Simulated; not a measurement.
## Electronic structure of F₂OS (SMILES O=S(F)F) in real space

```json
{"atom": "O", "x (Å)": "0.9324", "y (Å)": "0.0666", "z (Å)": "-1.0178"}
{"atom": "S", "x (Å)": "-0.1513", "y (Å)": "-0.4262", "z (Å)": "-0.2457"}
{"atom": "F", "x (Å)": "-1.1244", "y (Å)": "0.8042", "z (Å)": "0.0004"}
{"atom": "F", "x (Å)": "0.3433", "y (Å)": "-0.4446", "z (Å)": "1.2631"}
```

Geometry: PBE0-D4/def2-TZVP.

Level of theory: RKS PBE0-D4/def2-TZVPP.

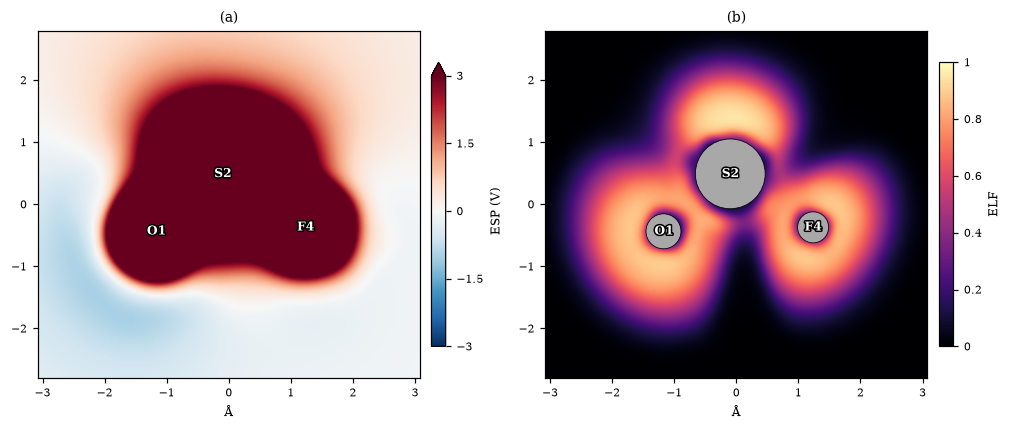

Figure 1. (a) molecular electrostatic potential; (b) electron localisation function on the plane of atoms O1, S2 and F4. Grey discs cover the atomic cores in the ELF map.

Q: Read the bonding off the picture.

A: Atoms in the plane: O, S and F.
S–O (1.42 Å): the ELF peaks at about 0.80 between the atoms, as expected for a short, strongly polar bond.
S–F (1.59 Å): the ELF peaks at about 0.80 between the atoms, as expected for a shared but strongly polarised pair.
The ELF also peaks beside O1, F4 and S2, away from the bonds: lone-pair regions.
In this plane, outside the dense part of the molecule, the potential is most negative (−1.0 V) near O1.

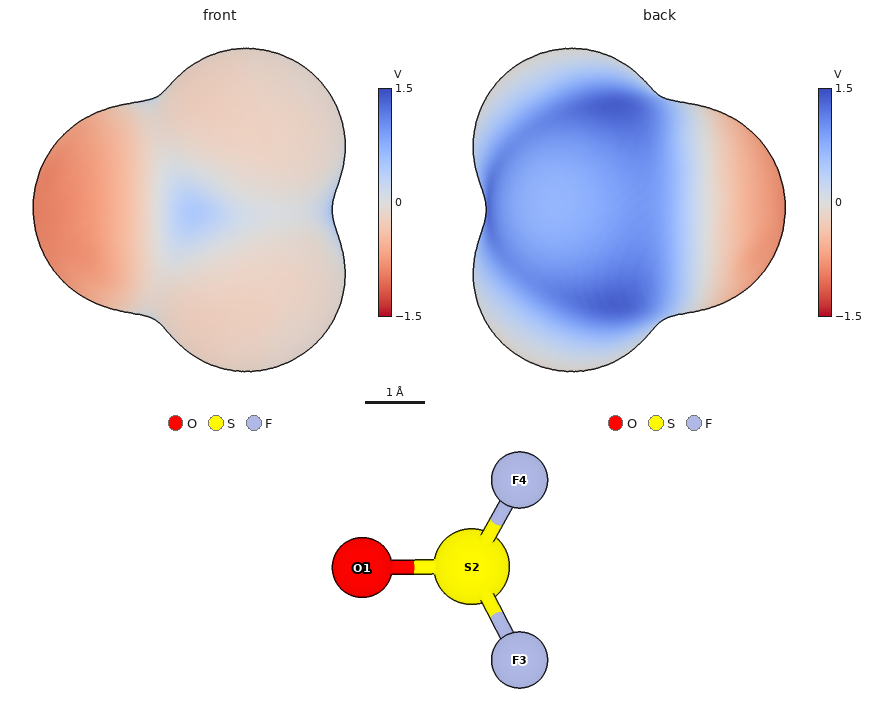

Figure 2. The electrostatic potential painted on the density surface at 0.001 e/bohr³, seen from the front and from behind; red is negative and blue positive. The bare structure is drawn below in the same view.

Q: Which sites attract a positive test charge, and which a negative one?

A: A positive charge is drawn to the negative regions and a negative charge to the positive ones. The most negative region (about −0.9 V) lies over O1, the most positive (about +1.3 V) over S2.

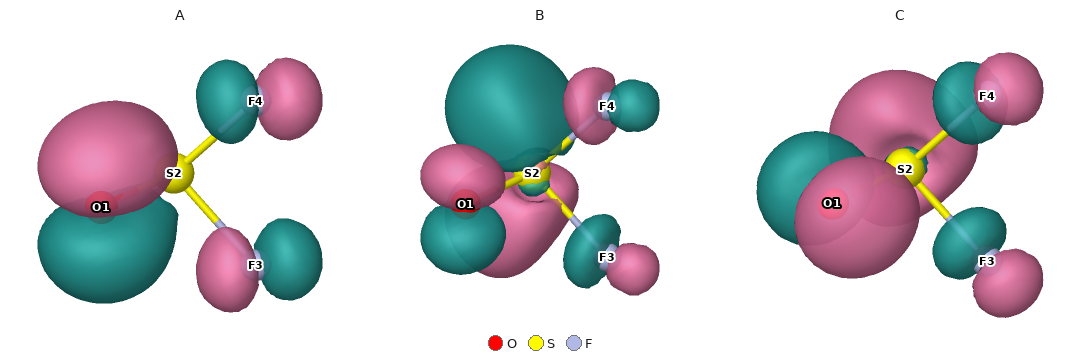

Figure 3. Three frontier orbitals at ±0.15 Å⁻³ᐟ² (teal and pink are the two phases), in no order.

Q: Order the three orbitals by energy and name them.

A: A is the HOMO−1 (−11.05 eV). Its weight (Hirshfeld) is mainly on O1 (about 60 %), S2 (about 15 %), F3 (about 10 %) and F4 (about 10 %). C is the HOMO (−9.66 eV). Its weight (Hirshfeld) is mainly on O1 (about 40 %), S2 (about 40 %), F3 (about 10 %) and F4 (about 10 %). B is the LUMO (−1.14 eV). Its weight (Hirshfeld) is mainly on S2 (about 65 %), O1 (about 15 %), F3 (about 10 %) and F4 (about 10 %).

Q: What is the HOMO–LUMO gap?

A: 8.52 eV between the orbital energies.

Timing: a run of the PBE0-D4/def2-TZVPP single point behind this (4 atoms in its input) needed 0.9 s of wall time on 2 threads (processor not recorded). The program was a development build.
